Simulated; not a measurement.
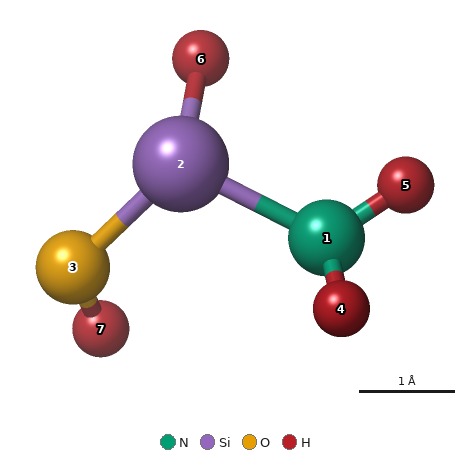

**Figure 1.** The starting structure (ball-and-stick view, seen at an oblique angle; atoms are numbered from 1 in the order of the input).

Run report: SiNH₄O, geometry relaxation

- system: SiNH₄O, multiplicity 2, SMILES N[SiH]O
- method: r2SCAN/def2-SVP, UKS

The geometry comes from this level: PBE0-D4/def2-TZVP. Figures and captions count atoms from 1; the log counts them from 0 in places.

## The input
```yaml
crystal:
  periodic: [false, false, false]
  atoms:
    - {symbol: "N", position_ang: [-0.694900, 0.548300, -0.575200]}
    - {symbol: Si, position_ang: [0.293100, 0.159000, 0.781300]}
    - {symbol: O, position_ang: [1.622900, -0.672400, 0.270300]}
    - {symbol: H, position_ang: [-0.355900, 1.168100, -1.294800]}
    - {symbol: H, position_ang: [-1.685800, 0.673200, -0.432900]}
    - {symbol: H, position_ang: [-0.599100, -0.661900, 1.664700]}
    - {symbol: H, position_ang: [1.480900, -1.282400, -0.459000]}
basis:
  gaussian:
    orbitals: def2-SVP
magnetization:
  spin_polarized: true
  initial_magnetization: 1
hamiltonian:
  xc: r2scan
relax: {}
```

Run on 1 thread of Arm Neoverse V2, 24 GiB of memory available, shared host.

Command:
```bash
dft run job.yaml --threads 1 --pin off --max-ram 3480MiB --events-out events.jsonl --progress --plain --runs-dir runs
```

## Output
```
The last accepted step is kept in runs//last_step.txt (removed where the run ends without a failure and the disk answers)
Functional definition: r2SCAN
  name "r2SCAN"
  parameter k0 = 0.174
  parameter k1 = 0.065
  parameter a1 = 4.9479
  exchange = r2scan_x(k0 = k0, k1 = k1, a1 = a1)
  correlation = r2scan_c
743 factors; their error is unknown
mean field evaluation 1: about -11462.6899 eV, gradient 5.1e1 eV
mean field evaluation 2: about -11436.1771 eV, gradient 8.7e1 eV
mean field evaluation 4: about -11472.1674 eV, gradient 5.3e0 eV
mean field evaluation 8: about -11472.2376 eV, gradient 1.2e-1 eV
mean field evaluation 16: about -11472.2377 eV, gradient 3.2e-5 eV
mean field -11472.23771096 eV, -421.5969597158 hartree, gradient 3.2e-5 eV, S^2 0.752409; 0 other end points of the search recorded, 0 dependent functions left out
the calculation of the forces begins
reference -11472.23772123 eV, -421.5969600931 hartree; 17, 16 occupied and 49, 50 virtual orbitals, 743 factors
relax step   1: F+E_penalty+E_count = -11472.23771096 eV  Δ(F+E_penalty+E_count) = +0.000e0 eV  max|allowed force component| = 6.264e-1 eV/Å  Δτ_max = 0.0000 Å  (29 SCF iters, accepted)
these checks for a lower state are left out or cut short: starts, cluster_reference, orbital_swaps, neighbouring_geometries, increment
743 factors; their error is unknown
mean field -11472.25047313 eV, -421.5974287170 hartree, gradient 1.2e-5 eV, S^2 0.752451; 0 other end points of the search recorded, 0 dependent functions left out
the calculation of the forces begins
reference -11472.25048341 eV, -421.5974290946 hartree; 17, 16 occupied and 49, 50 virtual orbitals, 743 factors
relax step   2: F+E_penalty+E_count = -11472.25047313 eV  Δ(F+E_penalty+E_count) = -1.276e-2 eV  max|allowed force component| = 3.370e-1 eV/Å  Δτ_max = 0.0148 Å  (33 SCF iters, accepted)
these checks for a lower state are left out or cut short: starts, cluster_reference, orbital_swaps, neighbouring_geometries, increment
743 factors; their error is unknown
mean field -11472.25436056 eV, -421.5975715773 hartree, gradient 1.2e-5 eV, S^2 0.752510; 0 other end points of the search recorded, 0 dependent functions left out
the calculation of the forces begins
reference -11472.25437082 eV, -421.5975719545 hartree; 17, 16 occupied and 49, 50 virtual orbitals, 743 factors
relax step   3: F+E_penalty+E_count = -11472.25436056 eV  Δ(F+E_penalty+E_count) = -3.887e-3 eV  max|allowed force component| = 5.985e-2 eV/Å  Δτ_max = 0.0109 Å  (33 SCF iters, accepted)
these checks for a lower state are left out or cut short: starts, cluster_reference, orbital_swaps, neighbouring_geometries, increment
743 factors; their error is unknown
mean field evaluation 32: about -11472.2544 eV, gradient 2.3e-1 eV
mean field -11472.25466964 eV, -421.5975829356 hartree, gradient 1.1e-5 eV, S^2 0.752502; 0 other end points of the search recorded, 0 dependent functions left out
the calculation of the forces begins
reference -11472.25467990 eV, -421.5975833126 hartree; 17, 16 occupied and 49, 50 virtual orbitals, 743 factors
relax step   4: F+E_penalty+E_count = -11472.25466964 eV  Δ(F+E_penalty+E_count) = -3.091e-4 eV  max|allowed force component| = 3.001e-2 eV/Å  Δτ_max = 0.0054 Å  (28 SCF iters, accepted)
these checks for a lower state are left out or cut short: starts, cluster_reference, orbital_swaps, neighbouring_geometries, increment
743 factors; their error is unknown
mean field -11472.25498504 eV, -421.5975945265 hartree, gradient 1.3e-5 eV, S^2 0.752499; 0 other end points of the search recorded, 0 dependent functions left out
the calculation of the forces begins
reference -11472.25499529 eV, -421.5975949031 hartree; 17, 16 occupied and 49, 50 virtual orbitals, 743 factors
relax step   5: F+E_penalty+E_count = -11472.25498504 eV  Δ(F+E_penalty+E_count) = -3.154e-4 eV  max|allowed force component| = 2.684e-2 eV/Å  Δτ_max = 0.0107 Å  (33 SCF iters, accepted)
these checks for a lower state are left out or cut short: starts, cluster_reference, orbital_swaps, neighbouring_geometries, increment
743 factors; their error is unknown
mean field -11472.25495137 eV, -421.5975932893 hartree, gradient 1.2e-5 eV, S^2 0.752477; 0 other end points of the search recorded, 0 dependent functions left out
the calculation of the forces begins
reference -11472.25496161 eV, -421.5975936653 hartree; 17, 16 occupied and 49, 50 virtual orbitals, 743 factors
relax step   6: F+E_penalty+E_count = -11472.25495137 eV  Δ(F+E_penalty+E_count) = +3.366e-5 eV  max|allowed force component| = 1.959e-2 eV/Å  Δτ_max = 0.0154 Å  (33 SCF iters, rejected (line search))
these checks for a lower state are left out or cut short: starts, cluster_reference, orbital_swaps, neighbouring_geometries, increment
743 factors; their error is unknown
mean field -11472.25513603 eV, -421.5976000754 hartree, gradient 1.3e-5 eV, S^2 0.752493; 0 other end points of the search recorded, 0 dependent functions left out
the calculation of the forces begins
reference -11472.25514627 eV, -421.5976004517 hartree; 17, 16 occupied and 49, 50 virtual orbitals, 743 factors
relax step   7: F+E_penalty+E_count = -11472.25513603 eV  Δ(F+E_penalty+E_count) = -1.510e-4 eV  max|allowed force component| = 5.753e-3 eV/Å  Δτ_max = 0.0075 Å  (33 SCF iters, accepted)
743 factors; their error is unknown
mean field evaluation 64: about -11472.2757 eV, gradient 2.5e0 eV
```

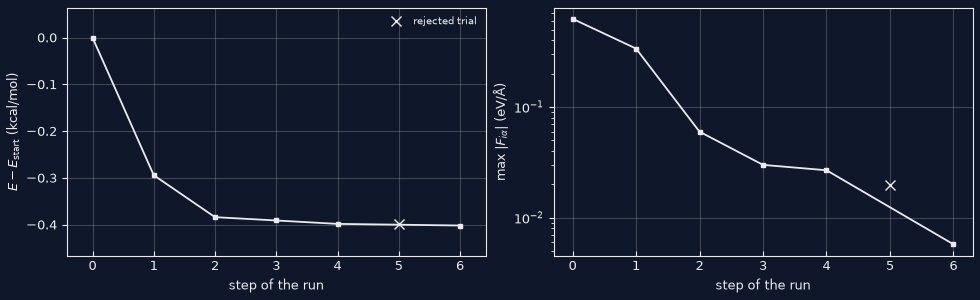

**Figure 2.** Progress of the relaxation, step by step (the first geometry is step 0 here and step 1 in the log).

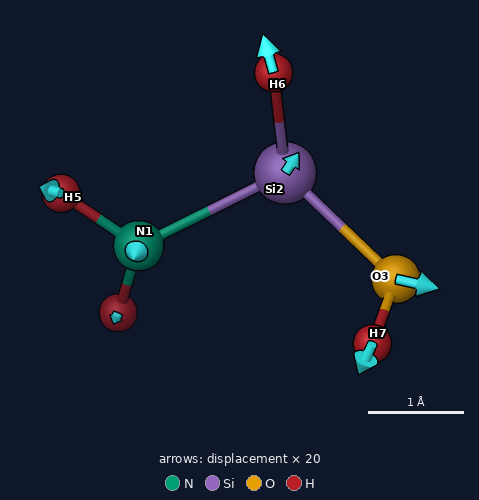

**Figure 3.** The starting structure with the displacements as teal arrows, magnified 20 times (ball-and-stick view, seen at a tilt). The two geometries are laid on each other by the best rigid fit. The energy falls by 0.40 kcal/mol in 6 geometry steps. Largest force component: 0.63 eV/Å at the start, 0.0058 eV/Å at the end. The line search rejected the trial step at point 5 (counted from 0) and went back. The atom that moves furthest after the best rigid fit is O3 (0.025 Å). By element the largest moves are O 0.025 Å, H 0.022 Å, N 0.017 Å, Si 0.014 Å. Distances before and after: Si2–O3 1.649 → 1.673 Å, N1–Si2 1.723 → 1.740 Å, Si2–H6 1.500 → 1.509 Å, N1–H4 1.008 → 1.017 Å. (Atoms are counted from 1 in the order of the input.)

```
mean field -11472.25513603 eV, -421.5976000754 hartree, gradient 1.3e-5 eV, S^2 0.752493; 1 other end points of the search recorded, 0 dependent functions left out
the calculation of the forces begins
reference -11472.25514627 eV, -421.5976004517 hartree; 17, 16 occupied and 49, 50 virtual orbitals, 743 factors
Total energy: -11472.25514627 eV, -421.5976004517 hartree
Atom 0 at    -0.699262     0.534250    -0.583320 Å, force     0.002675    -0.000424     0.002711 eV/Å
Atom 1 at     0.294521     0.157109     0.794749 Å, force    -0.000797     0.002646    -0.002168 eV/Å
Atom 2 at     1.643975    -0.684285     0.275685 Å, force     0.000600     0.000045     0.000643 eV/Å
Atom 3 at    -0.355944     1.167260    -1.301797 Å, force     0.000737    -0.003077     0.001755 eV/Å
Atom 4 at    -1.694045     0.687508    -0.434741 Å, force     0.003493    -0.002496    -0.000392 eV/Å
Atom 5 at    -0.613591    -0.659180     1.681291 Å, force    -0.000954    -0.000339    -0.000887 eV/Å
Atom 6 at     1.485546    -1.270763    -0.477468 Å, force    -0.005753     0.003645    -0.001662 eV/Å
Dipole moment:    -0.331561     0.113940    -0.384148 e Å
```

## Trajectory as extended XYZ (Å, eV, eV/Å), 7 frames, from step=1 to step=7
```
7
Properties=species:S:1:pos:R:3:forces:R:3 step=1 energy=-11472.23771
N    -0.6949    0.5483   -0.5752   -0.0116  -0.2066  -0.0826
Si    0.2931    0.1590    0.7813   -0.1806   0.2823   0.4835
O     1.6229   -0.6724    0.2703    0.6264  -0.1462   0.0058
H    -0.3559    1.1681   -1.2948    0.0893   0.2409  -0.2774
H    -1.6858    0.6732   -0.4329   -0.3610   0.0724   0.0130
H    -0.5991   -0.6619    1.6647   -0.1235  -0.0553   0.0897
H     1.4809   -1.2824   -0.4590   -0.0390  -0.1874  -0.2320
7
Properties=species:S:1:pos:R:3:forces:R:3 step=2 energy=-11472.25047
N    -0.6988    0.5488   -0.5758   -0.0546  -0.0623  -0.1048
Si    0.2948    0.1556    0.7855   -0.1473   0.1730   0.2847
O     1.6343   -0.6770    0.2707    0.3370  -0.1465  -0.0614
H    -0.3582    1.1712   -1.3012    0.0055   0.0645  -0.0627
H    -1.6951    0.6796   -0.4330   -0.0816   0.0329  -0.0069
H    -0.6095   -0.6597    1.6734   -0.0333  -0.0194   0.0127
H     1.4938   -1.2864   -0.4651   -0.0257  -0.0422  -0.0616
7
Properties=species:S:1:pos:R:3:forces:R:3 step=3 energy=-11472.25436
N    -0.7017    0.5458   -0.5770    0.0046  -0.0096  -0.0355
Si    0.2970    0.1589    0.7922   -0.0433  -0.0158   0.0185
O     1.6435   -0.6826    0.2720    0.0598  -0.0178  -0.0054
H    -0.3620    1.1707   -1.3038   -0.0048   0.0057   0.0028
H    -1.6987    0.6853   -0.4329    0.0040   0.0080   0.0047
H    -0.6159   -0.6591    1.6736    0.0138   0.0068   0.0056
H     1.4991   -1.2870   -0.4696   -0.0342   0.0226   0.0094
7
Properties=species:S:1:pos:R:3:forces:R:3 step=4 energy=-11472.25467
N    -0.7016    0.5432   -0.5795    0.0032  -0.0182  -0.0085
Si    0.2948    0.1567    0.7930   -0.0071   0.0023  -0.0092
O     1.6440   -0.6830    0.2725    0.0231  -0.0011   0.0117
H    -0.3607    1.1704   -1.3040    0.0021   0.0005   0.0085
H    -1.6980    0.6874   -0.4345    0.0038   0.0036   0.0043
H    -0.6148   -0.6596    1.6788    0.0049  -0.0002  -0.0071
H     1.4974   -1.2833   -0.4719   -0.0300   0.0132   0.0003
7
Properties=species:S:1:pos:R:3:forces:R:3 step=5 energy=-11472.25498
N    -0.7003    0.5375   -0.5821   -0.0042  -0.0071   0.0057
Si    0.2937    0.1567    0.7949    0.0165  -0.0028  -0.0268
O     1.6436   -0.6835    0.2740    0.0003   0.0115   0.0195
H    -0.3576    1.1680   -1.3031    0.0053  -0.0039   0.0080
H    -1.6956    0.6888   -0.4352    0.0057  -0.0020   0.0023
H    -0.6136   -0.6601    1.6817   -0.0036  -0.0019  -0.0043
H     1.4909   -1.2756   -0.4756   -0.0200   0.0062  -0.0043
7
Properties=species:S:1:pos:R:3:forces:R:3 step=6 energy=-11472.25495 accepted=F
N    -0.6976    0.5333   -0.5866    0.0105   0.0079   0.0095
Si    0.2976    0.1597    0.7912   -0.0182  -0.0170   0.0132
O     1.6452   -0.6865    0.2755    0.0040   0.0040   0.0052
H    -0.3595    1.1805   -1.2945   -0.0029  -0.0016  -0.0196
H    -1.6937    0.6756   -0.4363   -0.0007   0.0020  -0.0015
H    -0.6132   -0.6537    1.6784    0.0094   0.0035   0.0019
H     1.4823   -1.2770   -0.4734   -0.0021   0.0012  -0.0087
7
Properties=species:S:1:pos:R:3:forces:R:3 step=7 energy=-11472.25514
N    -0.6993    0.5343   -0.5833    0.0027  -0.0004   0.0027
Si    0.2945    0.1571    0.7947   -0.0008   0.0026  -0.0022
O     1.6440   -0.6843    0.2757    0.0006   0.0000   0.0006
H    -0.3559    1.1673   -1.3018    0.0007  -0.0031   0.0018
H    -1.6940    0.6875   -0.4347    0.0035  -0.0025  -0.0004
H    -0.6136   -0.6592    1.6813   -0.0010  -0.0003  -0.0009
H     1.4855   -1.2708   -0.4775   -0.0058   0.0036  -0.0017
```

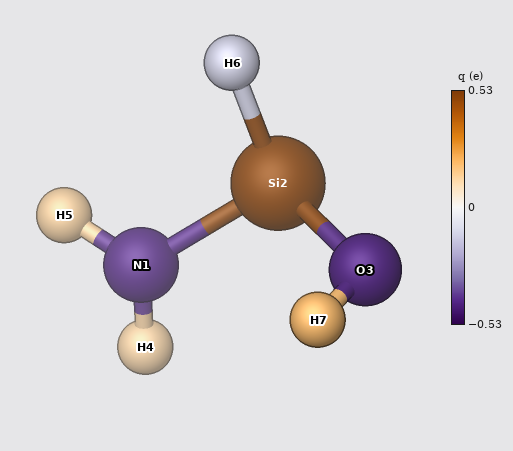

**Figure 4.** Mulliken charges, as the colour of each atom (ball-and-stick view, seen at a tilt; atoms are numbered from 1 in the order of the input). By element: N −0.43, Si +0.51, O −0.43 and H −0.13 to +0.19 e.

## Summary

| quantity | value |
| --- | --- |
| outcome | converged |
| total energy | −421.597600 hartree |
| basis functions | 66 |
| largest force | 0.007 eV/Å |
| ⟨S²⟩ | 0.752 |
| SCF solution under orbital rotations | stable |
| dipole moment | 2.50 D |
| wall time | 30 s |
| peak memory | 0.17 GiB |
